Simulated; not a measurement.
# Frequency calculation, with input and output: NH$_{2}$

The run: frequency calculation of NH$_{2}$, multiplicity 2, SMILES [NH2]. Method and program: MP2/6-31G*, UHF.

The geometry was optimised with MP2/6-31G*. Figures and captions count atoms from 1; the log counts them from 0 in places.

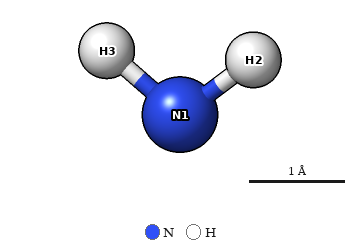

Fig. 1: The structure as given in the input (ball-and-stick view, seen at a tilt; atoms are numbered from 1 in the order of the input). Bond lengths as drawn: H–N 1.03 Å.

Input
```yaml
crystal:
  periodic: [false, false, false]
  atoms:
    - {symbol: N, position_ang: [0.336694, -0.199775, 0.165985]}
    - {symbol: H, position_ang: [0.131837, 0.807900, 0.160248]}
    - {symbol: H, position_ang: [-0.468531, -0.608115, -0.326223]}
basis:
  gaussian:
    orbitals: "6-31G*"
total_charge: 0
magnetization:
  spin_polarized: true
  initial_magnetization: 1
correlation:
  method: mp2
phonons:
  temperatures:
    t_min: 298.15
    t_max: 298.15
    t_step: 1
```

Command:
```bash
dft run molecule.yaml --threads 1 --pin off --max-ram 3480MiB --events-out events.jsonl --progress --plain --runs-dir runs
```

Log
```
Functional definition: HF
  name "HF"
  exchange = exact_x
  correlation = 0
these checks for a lower state are left out or cut short: cluster_reference
223 factors; integrals over basis functions are off by at most 4.7e-4 eV
mean field evaluation 1: about -1511.1723 eV, gradient 1.2e1 eV
mean field evaluation 2: about -1511.1719 eV, gradient 1.2e1 eV
mean field evaluation 4: about -1511.7834 eV, gradient 1.1e0 eV
mean field evaluation 8: about -1511.7911 eV, gradient 2.5e-3 eV
mean field -1511.79113465 eV, -55.5572994695 hartree, gradient 2.7e-6 eV, S^2 0.758124; 0 other end points of the search recorded, 0 dependent functions left out
1 core orbitals not correlated: weight in the atoms' cores, before any rotation towards them, 1.000 or more for the frozen orbitals, at most 0.000 for the correlated occupied ones
reference -1511.79113465 eV, -55.5572994695 hartree; 4, 3 occupied and 14, 15 virtual orbitals, 223 factors
second order -3.63426162 eV of doubles, -0.00000000 eV of singles
the calculation of the forces begins
these checks for a lower state are left out or cut short: starts, cluster_reference, orbital_swaps, neighbouring_geometries, increment
223 factors; integrals over basis functions are off by at most 4.7e-4 eV
mean field evaluation 16: about -1511.7898 eV, gradient 7.8e-3 eV
mean field -1511.78975240 eV, -55.5572486730 hartree, gradient 3.6e-6 eV, S^2 0.758149; 0 other end points of the search recorded, 0 dependent functions left out
1 core orbitals not correlated: weight in the atoms' cores, before any rotation towards them, 1.000 or more for the frozen orbitals, at most 0.000 for the correlated occupied ones
reference -1511.78975240 eV, -55.5572486730 hartree; 4, 3 occupied and 14, 15 virtual orbitals, 223 factors
second order -3.63555238 eV of doubles, -0.00000000 eV of singles
the calculation of the forces begins
these checks for a lower state are left out or cut short: starts, cluster_reference, orbital_swaps, neighbouring_geometries, increment
223 factors; integrals over basis functions are off by at most 4.7e-4 eV
mean field -1511.79232300 eV, -55.5573431405 hartree, gradient 3.5e-6 eV, S^2 0.758099; 0 other end points of the search recorded, 0 dependent functions left out
1 core orbitals not correlated: weight in the atoms' cores, before any rotation towards them, 1.000 or more for the frozen orbitals, at most 0.000 for the correlated occupied ones
reference -1511.79232300 eV, -55.5573431405 hartree; 4, 3 occupied and 14, 15 virtual orbitals, 223 factors
second order -3.63297778 eV of doubles, -0.00000000 eV of singles
the calculation of the forces begins
these checks for a lower state are left out or cut short: starts, cluster_reference, orbital_swaps, neighbouring_geometries, increment
223 factors; integrals over basis functions are off by at most 4.7e-4 eV
mean field evaluation 32: about -1511.7915 eV, gradient 1.5e-5 eV
mean field -1511.79151964 eV, -55.5573136177 hartree, gradient 2.1e-6 eV, S^2 0.758118; 0 other end points of the search recorded, 0 dependent functions left out
1 core orbitals not correlated: weight in the atoms' cores, before any rotation towards them, 1.000 or more for the frozen orbitals, at most 0.000 for the correlated occupied ones
reference -1511.79151964 eV, -55.5573136177 hartree; 4, 3 occupied and 14, 15 virtual orbitals, 223 factors
second order -3.63385931 eV of doubles, -0.00000000 eV of singles
the calculation of the forces begins
these checks for a lower state are left out or cut short: starts, cluster_reference, orbital_swaps, neighbouring_geometries, increment
223 factors; integrals over basis functions are off by at most 4.7e-4 eV
mean field -1511.79071078 eV, -55.5572838928 hartree, gradient 1.4e-6 eV, S^2 0.758130; 0 other end points of the search recorded, 0 dependent functions left out
1 core orbitals not correlated: weight in the atoms' cores, before any rotation towards them, 1.000 or more for the frozen orbitals, at most 0.000 for the correlated occupied ones
reference -1511.79071078 eV, -55.5572838928 hartree; 4, 3 occupied and 14, 15 virtual orbitals, 223 factors
second order -3.63466980 eV of doubles, -0.00000000 eV of singles
the calculation of the forces begins
these checks for a lower state are left out or cut short: starts, cluster_reference, orbital_swaps, neighbouring_geometries, increment
223 factors; integrals over basis functions are off by at most 4.7e-4 eV
mean field -1511.79220375 eV, -55.5573387583 hartree, gradient 3.4e-6 eV, S^2 0.758100; 0 other end points of the search recorded, 0 dependent functions left out
1 core orbitals not correlated: weight in the atoms' cores, before any rotation towards them, 1.000 or more for the frozen orbitals, at most 0.000 for the correlated occupied ones
reference -1511.79220375 eV, -55.5573387583 hartree; 4, 3 occupied and 14, 15 virtual orbitals, 223 factors
second order -3.63312724 eV of doubles, -0.00000000 eV of singles
the calculation of the forces begins
these checks for a lower state are left out or cut short: starts, cluster_reference, orbital_swaps, neighbouring_geometries, increment
223 factors; integrals over basis functions are off by at most 4.7e-4 eV
mean field -1511.78993461 eV, -55.5572553688 hartree, gradient 3.6e-6 eV, S^2 0.758148; 0 other end points of the search recorded, 0 dependent functions left out
1 core orbitals not correlated: weight in the atoms' cores, before any rotation towards them, 1.000 or more for the frozen orbitals, at most 0.000 for the correlated occupied ones
reference -1511.78993461 eV, -55.5572553688 hartree; 4, 3 occupied and 14, 15 virtual orbitals, 223 factors
second order -3.63539762 eV of doubles, -0.00000000 eV of singles
the calculation of the forces begins
Total energy: -1515.42539627 eV, -55.6908561206 hartree
Atom 0 at     0.336694    -0.199775     0.165985 Å, force     0.000785    -0.000466     0.000387 eV/Å
Atom 1 at     0.131837     0.807900     0.160248 Å, force    -0.000327     0.000387    -0.000140 eV/Å
Atom 2 at    -0.468531    -0.608115    -0.326223 Å, force    -0.000458     0.000079    -0.000246 eV/Å
Dipole moment:    -0.349186     0.207189    -0.172140 e Å
Vibrations: 1631.91 3421.27 3542.96 cm⁻¹, zero-point energy 0.532892 eV
Checks for a lower state left out: cluster_reference
```

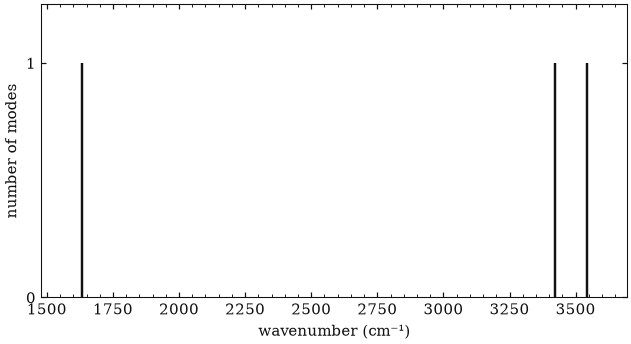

Fig. 2: Harmonic vibrational wavenumbers from the force constants; neighbouring modes closer than 9 cm⁻¹ are counted in one stick. 3 modes from 1632 to 3543 cm⁻¹, none imaginary.

Results in brief

```json
{"quantity": "outcome", "value": "converged"}
{"quantity": "total energy", "value": "−55.690856 hartree"}
{"quantity": "SCF energy", "value": "−55.557299 hartree"}
{"quantity": "MP2 energy", "value": "−55.690856 hartree"}
{"quantity": "correlation energy", "value": "−0.133557 hartree"}
{"quantity": "basis functions", "value": "19"}
{"quantity": "largest force", "value": "0.001 eV/Å"}
{"quantity": "⟨S²⟩", "value": "0.758"}
{"quantity": "SCF solution under orbital rotations", "value": "stable"}
{"quantity": "zero-point energy", "value": "0.019583 hartree"}
{"quantity": "wavenumbers, lowest and highest", "value": "1632 and 3543 cm⁻¹"}
{"quantity": "hardware", "value": "1 thread of Arm Neoverse V1, 24 GiB of memory available, shared host"}
{"quantity": "wall time", "value": "0.58 s"}
{"quantity": "peak memory", "value": "0.082 GiB"}
```
